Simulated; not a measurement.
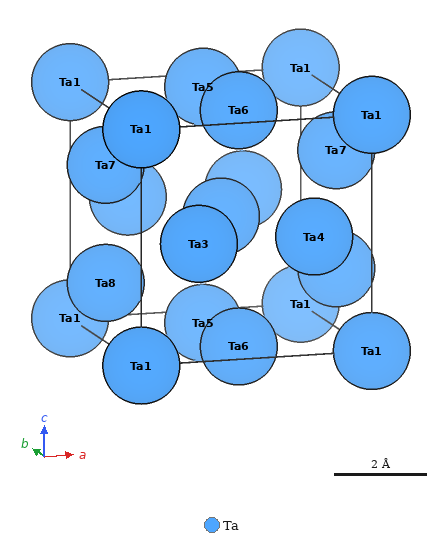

The input geometry (spheres-only view of the cell of the calculation, seen slightly off an axis; atoms are numbered from 1 in the order of the input).

## Run report: Ta, single-point calculation

Ta (Pm-3n, 8 atoms in the cell), computed with DFT, PBE, plane waves, PAW, no spin polarisation.

The geometry comes from this level: r2SCAN. Figures and captions count atoms from 1; the log counts them from 0 in places.

## Input file
```yaml
crystal:
  lattice:
    - [5.2928238056, 0.0, 0.0]
    - [0.0, 5.2928238056, 0.0]
    - [0.0, 0.0, 5.2928238056]
  atoms:
    - { symbol: Ta, position: [0.0, 0.0, 0.0] }
    - { symbol: Ta, position: [0.5, 0.5, 0.5] }
    - { symbol: Ta, position: [0.25, 0.0, 0.5] }
    - { symbol: Ta, position: [0.75, 0.0, 0.5] }
    - { symbol: Ta, position: [0.5, 0.75, 0.0] }
    - { symbol: Ta, position: [0.5, 0.25, 0.0] }
    - { symbol: Ta, position: [0.0, 0.5, 0.75] }
    - { symbol: Ta, position: [0.0, 0.5, 0.25] }
kpoints:
  mp_grid: { grid: [2, 2, 2] }
  band_path:
    path:
      - [0.0, 0.0, 0.0]
      - [0.0, 0.5, 0.0]
      - [0.5, 0.5, 0.0]
      - [0.5, 0.5, 0.5]
      - [0.3, 0.3, 0.3]
      - [0.45, 0.45, 0.45]
    npoints: 1
hamiltonian:
  xc: pbe
scf:
  occupations: { method: fermi_dirac, width: 0.02 }
  n_extra_bands: 6
output:
  forces: true
  stress: true
  eigenvalues: true
basis:
  ecutwfc: 260
```

Launch command:
```bash
dft run input.yaml --threads 2 --pin off --max-ram 3686MiB --backend cpu --events-out ev --progress --plain --runs-dir out
```

## What the program printed
```
Warning: basis.ecutwfc = 260 eV is below the records' recommended 420 eV, and the density's cutoff is lower with it unless basis.ecutrho_ratio is high enough to keep the records' density cutoff: compare with a run at a higher cutoff
scf.n_extra_bands = 6 over 52 filled bands (N_el = 104.0): the run solves 58 bands
Engine: dft, aarch64-unknown-linux-gnu
Pseudopotentials: kind: paw
Pseudopotential: Ta, paw, valence charge 13, recommended cutoff 420 eV (normal), Ta.paw
Functional definition: PBE
  parameter kappa = 0.804
  parameter beta = 0.06672455060314922
  exchange = pbe_x(kappa = kappa, mu = beta*pi^2/3)
  correlation = pbe_c(beta = beta)
Crystal: 8 atoms, lattice volume = 148.273 Å³
Basis set: ecut = 260 eV, 1365 PW (Γ), exchange–correlation on 60×60×60 points (8 copies of the dense FFT grid, shifted against one another)
Bands: 58, of which v1, the nominal top of the filled ones, is band 52 counted from 1 (51 counted from 0)
Symmetry: 48 space group operations
Space group: Pm-3n (ITA 223), of the structure as read, at distance tolerance 5.3e-5 Å
k-points: 4 of 8
Non-local potential: Ta, projectors of the file, l = 0: 3, l = 1: 2, l = 2: 2, l = 3: 1
PAW form: soft (Blöchl's): semilocal exchange-correlation on the pseudo side does not see the compensation charge
PAW one-centre angular grid: Ta, 590 points (default); XC on 64 Gauss nodes
Initial density: superposition of atomic densities (neutral atoms: chi_scale 0, normalization atom), corrected by the library's trained network
Initial wavefunctions: pseudopotential atomic-orbital guess
Functional: x = pbe(κ = 0.804, μ = 0.2195149727645171), c = pbe(β = 0.06672455060314922)
SCF iter   1: F=—  HF=-79456.434180 eV  |F-HF|=—  |Δ(HF+E_count)|=         —  Δρ=7.43e-3  dr2=6.32e-2  ethr=1.77e-3  ⟨swp⟩=5.8  Hψ=874  notcnv=0
preconditioner: auto → Resta (q_TF=auto, 2.572 Å⁻¹)  ε∞=36.8  [insulator: Δε(μ)=0.175 eV  Ē_g=3.222 eV  σ=0.020 eV  W_gap=0.55  n_scr=32 (ndim 8)  ℏωp=19.3 eV  f_vac=0.000  D(μ)=31.23/eV (n_scr^D=618)  ε∞_Penn≈36.8]
SCF iter   2: F=—  HF=-79456.424335 eV  |F-HF|=—  |Δ(HF+E_count)|=   9.85e-3  Δρ=4.40e-3  dr2=2.10e-2  ethr=6.08e-5  ⟨swp⟩=2.0  Hψ=297  notcnv=0  defer=1
SCF iter   3: F=—  HF=-79456.420909 eV  |F-HF|=—  |Δ(HF+E_count)|=   3.43e-3  Δρ=5.13e-4  dr2=2.93e-4  ethr=2.02e-5  ⟨swp⟩=3.0  Hψ=438  notcnv=0  defer=1
SCF iter   4: F=—  HF=-79456.420866 eV  |F-HF|=—  |Δ(HF+E_count)|=   4.33e-5  Δρ=8.73e-5  dr2=9.67e-6  ethr=2.81e-7  ⟨swp⟩=2.5  Hψ=356  notcnv=0  defer=1
SCF iter   5: F=—  HF=-79456.421444 eV  |F-HF|=—  |Δ(HF+E_count)|=   5.78e-4  Δρ=2.29e-5  dr2=8.50e-7  ethr=9.30e-9  ⟨swp⟩=2.5  Hψ=359  notcnv=0  defer=1
SCF iter   6: F=-79456.421444 eV  HF=-79456.421444 eV  |F-HF|=3.75e-9  |Δ(HF+E_count)|=   4.69e-8  Δρ=3.71e-6  dr2=1.61e-8  ethr=9.62e-11  ⟨swp⟩=5.2  Hψ=805  notcnv=0
SCF 1 converged in 6 iterations: F = -79456.421444 eV  dr2 = 1.61e-8
  greatest PAW one-centre occupation: 0.998 electrons in one spin orbital (limit 2), on the Ta atom at site 5 (counted from 0), in its partial waves of l = 0
NSCF: frozen V_eff on 6 k-points
SCF converged after 6 iterations
Free energy (F): -79456.421444 eV
Harris-Foulkes:  -79456.421444 eV  (|F-HF|=3.75e-9)
Internal energy: -79456.386248 eV  (E = F + TS)
E sigma→0 (E₀):  -79456.403846 eV
Entropy (-TS):   -0.035196 eV (-4.399 meV/atom)
Fermi energy:    18.066717 eV
--- Per-component energies (eV) ---
  E_band       = -900.313040
  E_kinetic    = 2920.828419
  E_local      = -4544.624288  (includes V_loc(G=0)·N_el)
  E_nonlocal   = 113.858240
  E_hartree    = 1570.735584
  E_xc         = -1746.122984
  E_vxc        = -1630.329540  (∫ρ·V_xc dr)
  E_paw        = -67171.366849  (= ΣΔE_a)
  E_vpaw       = -901.526329  (= ΣTr[D̂ρ^β])
  E_aug_tail   = 0.010033  (compensation charges beyond the density's cutoff)
  E_ewald      = -10599.704403
  E_smearing   = -0.035196  (= −TS)
  E_closure    = -0.000000  (closes the sum)
  Σ components = -79456.421444   (vs F -79456.421444, Δ=0.00e0)
--- Forces (eV/Å), atoms counted from 1 ---
  atom   1  Ta    -0.00000000    -0.00000000     0.00000000
  atom   2  Ta    -0.00000000    -0.00000000     0.00000000
  atom   3  Ta    -0.00000000    -0.00000000     0.00000000
  atom   4  Ta    -0.00000000    -0.00000000    -0.00000000
  atom   5  Ta    -0.00000000     0.00000000     0.00000000
  atom   6  Ta     0.00000000     0.00000000     0.00000000
  atom   7  Ta     0.00000000     0.00000000     0.00000000
  atom   8  Ta     0.00000000    -0.00000000     0.00000000
  max |Σ_I F_I| component: 8.10e-18 eV/Å
--- Stress (GPa, compression-positive) ---
        6.135276       0.000000       0.000000
        0.000000       6.135276       0.000000
        0.000000       0.000000       6.135276
  P = ⅓ Tr σ = 6.1353 GPa (61.353 kbar)
--- Band table (eV) ---
  k-point 0: bands = ["-49.2627", "-49.2067", "-49.2067", "-49.1457", "-49.1183", "-49.0888", "-49.0888", "-49.0888", "-16.5298", "-16.5298", "-16.4025", "-16.1416", "-16.1416", "-16.1416", "-15.8958", "-15.8958", "-15.8958", "-15.5858", "-15.5858", "-15.5858", "-15.4947", "-15.4947", "-15.4947", "-15.3910", "-15.3910", "-15.3910", "-15.3482", "-15.3482", "-15.3482", "-14.9396", "-14.9396", "-14.9396", "10.2651", "13.8434", "13.8434", "14.5992", "15.4023", "15.4023", "15.4023", "16.0874", "16.1816", "16.1816", "16.1816", "16.7765", "16.7765", "16.7765", "17.0013", "17.0436", "17.0436", "17.0436", "17.3771", "17.3771", "18.2285", "18.2285", "18.9849", "18.9849", "18.9849", "21.1367"]
  k-point 1: bands = ["-49.2269", "-49.2269", "-49.1638", "-49.1638", "-49.1243", "-49.1243", "-49.0889", "-49.0889", "-16.5320", "-16.5320", "-16.1191", "-16.1191", "-15.9680", "-15.9680", "-15.8000", "-15.8000", "-15.7233", "-15.7233", "-15.6188", "-15.6188", "-15.5865", "-15.5865", "-15.5420", "-15.5420", "-15.4993", "-15.4993", "-15.3328", "-15.3328", "-15.3199", "-15.3199", "-14.9462", "-14.9462", "12.1092", "12.1092", "14.0724", "14.0724", "15.1127", "15.1127", "15.8016", "15.8016", "16.0549", "16.0549", "16.4399", "16.4399", "16.9966", "16.9966", "17.1709", "17.1709", "17.6630", "17.6630", "18.0653", "18.0653", "18.4477", "18.4477", "18.5872", "18.5872", "20.1214", "20.1214"]
  k-point 2: bands = ["-49.2164", "-49.1728", "-49.1728", "-49.1626", "-49.1432", "-49.1258", "-49.1258", "-49.0889", "-16.5779", "-16.0362", "-16.0362", "-15.9160", "-15.9006", "-15.8898", "-15.8444", "-15.8444", "-15.7897", "-15.7209", "-15.7209", "-15.6686", "-15.5768", "-15.5557", "-15.5557", "-15.4852", "-15.4852", "-15.4788", "-15.4753", "-15.4493", "-15.4397", "-15.3022", "-15.3022", "-14.9470", "13.4209", "13.5485", "13.5485", "13.6444", "14.3725", "14.6908", "14.6908", "16.0317", "16.3875", "16.3875", "16.7409", "16.7571", "17.0472", "17.0520", "17.0520", "17.2406", "17.4467", "17.6688", "17.6688", "17.9164", "18.3222", "18.7352", "18.7352", "19.8183", "19.8183", "19.8802"]
  k-point 3: bands = ["-49.1529", "-49.1529", "-49.1529", "-49.1529", "-49.1529", "-49.1529", "-49.1458", "-49.1458", "-15.9924", "-15.9924", "-15.9924", "-15.9924", "-15.9924", "-15.9924", "-15.8149", "-15.8149", "-15.6061", "-15.6061", "-15.6061", "-15.6061", "-15.6061", "-15.6061", "-15.5481", "-15.5481", "-15.5481", "-15.5481", "-15.4467", "-15.4467", "-15.4467", "-15.4467", "-15.4467", "-15.4467", "14.3984", "14.3984", "14.3984", "14.3984", "14.3984", "14.3984", "14.7198", "14.7198", "16.3999", "16.3999", "16.3999", "16.3999", "17.2322", "17.2322", "17.2322", "17.2322", "17.2322", "17.2322", "18.0369", "18.0369", "18.0369", "18.0369", "18.0369", "18.0369", "20.9076", "20.9076"]
```

## Key numbers

```json
{"quantity": "outcome", "value": "converged"}
{"quantity": "space group (tolerance 0.01 Å)", "value": "Pm-3n (223)"}
{"quantity": "electrons treated", "value": "104"}
{"quantity": "free energy", "value": "−79456.4214 eV"}
{"quantity": "Fermi energy", "value": "18.067 eV"}
{"quantity": "band gap", "value": "none (metallic)"}
{"quantity": "pressure", "value": "6.14 GPa"}
{"quantity": "largest force (length of the vector)", "value": "under 0.001 eV/Å"}
{"quantity": "hardware", "value": "2 threads of Arm Neoverse V2, 24 GiB of memory available, shared host"}
{"quantity": "wall time", "value": "0.98 s (CPU time 1.8 s)"}
{"quantity": "peak memory", "value": "0.31 GiB"}
```

## Remarks

Warnings of the run: the cutoff is below the recommended one. Spin–orbit coupling is left out, which matters for Ta. The k-point mesh is coarse for a cell of this size, so the results may not be converged.
